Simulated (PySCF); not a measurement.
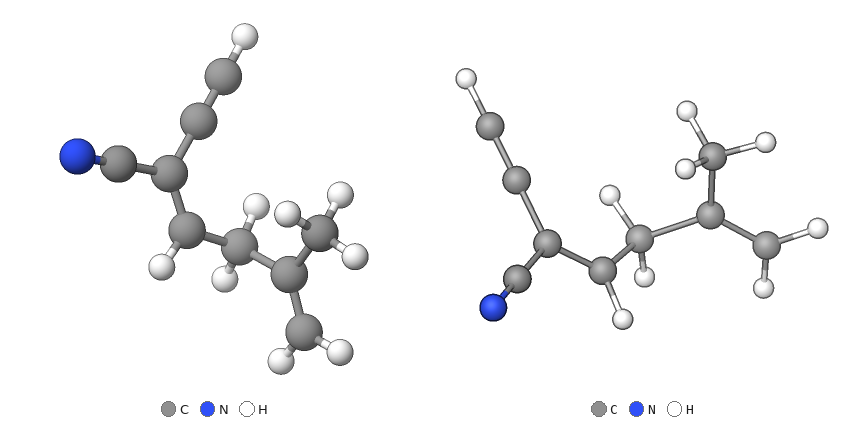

Two views of one molecule.

The computed structure is the end point of a PBE0-D3(BJ)/def2-SVP optimisation. No frequency run is at hand to confirm it as a minimum.

What is the molecular formula?

C₉H₉N, 19 atoms: 9 carbon, 9 hydrogen and 1 nitrogen.

How many bonds of each kind are drawn?

9 C–H, 8 C–C, 1 C–N.

Name some functional groups or characteristic bonds that it holds.

Among them: nitrile, alkene, alkyne.

Write the SMILES.

C#C/C(C#N)=C\CC(=C)C

Run time: the PBE0-D3(BJ)/def2-SVP geometry optimisation behind this (19 atoms in its input) took 3.7 min (wall time) on one thread (processor not recorded).
